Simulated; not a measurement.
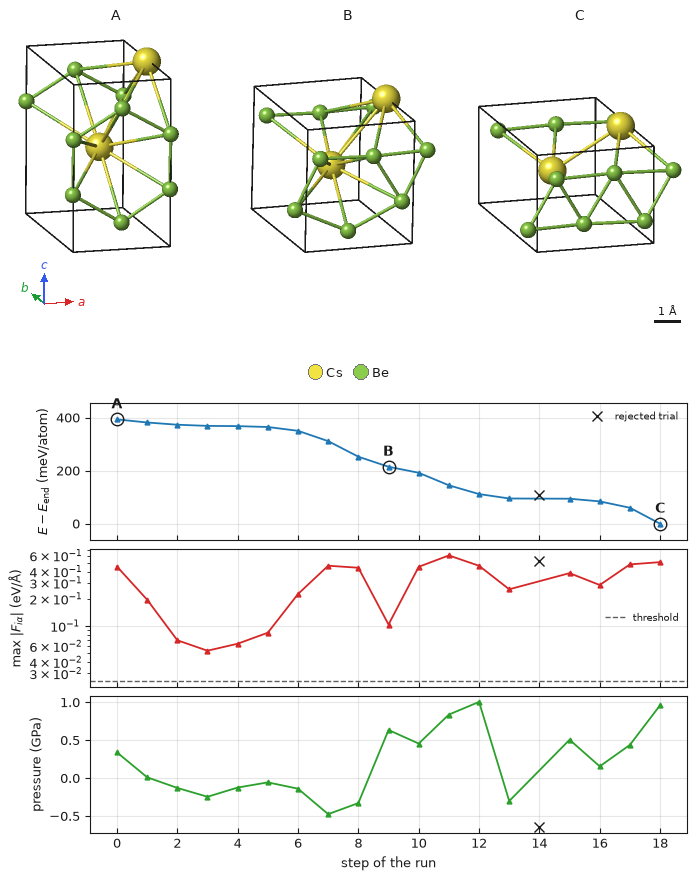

Frames of a relaxation of solid CsBe2 (a generated structure, set up in P1) (coarse preliminary run), marked on the history of the run. The picture is a ball-and-stick view of the cell of the calculation, seen slightly off an axis.

Method: DFT PBE, scalar-relativistic, plane waves, PAW. (plane-wave cutoff 420 eV; k-point mesh 6 × 4 × 4; occupations gaussian; smearing width 0.2 eV; no spin polarisation; cell and atoms relaxed; force threshold 0.025 eV/Å; at most 60 steps)

Describe the path.

Answer. The run was cut off at its time limit before the relaxation converged, so the last structure is only a point on the way. Over 17 accepted moves (18 points after the start) the energy falls by 394 meV per atom. Largest force component: 0.45 eV/Å at the start, 0.51 eV/Å at the end. Pressure: 0.34 GPa at the start and 0.96 GPa at the end. The line search rejected the trial step at point 14 of the run, counted from 0. The largest moves relative to the cell, 0.83 Å, are those of Be atoms. Largest moves by element: Be 0.83 Å, Cs 0.80 Å. Cell: a 3.998 → 4.778 Å (+19.5 %), b 5.827 → 6.934 Å (+19.0 %), c 6.775 → 3.901 Å (−42.4 %), α 90.9° → 88.8°, β 92.1° → 90.6°, γ 88.8° → 90.3°. Volume −18.1 %. Near-neighbour distances that change, for instance: Be–Be 4.623 → 2.314 Å, Be–Be 4.527 → 2.339 Å, Be–Cs 3.608 → 5.470 Å, Be–Be 4.074 → 2.259 Å. Bond angles that change, for instance: Be–Be–Be 120.0° → 57.4°, Be–Be–Be 121.5° → 59.8°, Be–Be–Be 118.1° → 59.1°. The space group stays P1 (No. 1). From step 0 to 9: a Be atom moves most (0.71 Å), volume −13.5 %, energy −179 meV per atom. From step 9 to 18: a Cs atom moves most (0.69 Å), volume −5.2 %, energy −215 meV per atom.

```
step  E − E(0), meV/atom  largest force component, eV/Å  pressure, GPa  volume, Å³/atom      note
   0                0.00                         0.4550           0.34           26.284          
   1              -11.64                         0.1958           0.01           26.452          
   2              -20.11                         0.0698          -0.13           26.368          
   3              -24.45                         0.0535          -0.24           26.041          
   4              -25.39                         0.0639          -0.12           25.864          
   5              -28.69                         0.0846          -0.06           25.607          
   6              -43.04                         0.2263          -0.14           25.209          
   7              -81.92                         0.4649          -0.47           24.471          
   8             -140.68                         0.4415          -0.33           23.580          
   9             -178.67                         0.1041           0.64           22.725          
  10             -201.28                         0.4521           0.46           22.433          
  11             -248.62                         0.6040           0.84           21.836          
  12             -281.66                         0.4641           1.01           21.477          
  13             -298.34                         0.2552          -0.30           21.976          
  14             -284.40                         0.5300          -0.64           22.169  rejected
  15             -299.19                         0.3849           0.51           21.652          
  16             -309.20                         0.2846           0.16           21.786          
  17             -333.28                         0.4809           0.44           21.693          
  18             -393.50                         0.5092           0.96           21.536
```

Run time: the PBE cell relaxation behind this (6 atoms in its input) was stopped at its time limit after 5.4 min of wall time on one thread of Arm Neoverse V2, with a peak memory of 0.43 GiB. The command was `dft run input.yaml --threads 1 --pin off --max-ram 2048MiB --backend cpu --events-out ev --progress --plain --runs-dir out`. The host was shared with other jobs. The program was a development build.
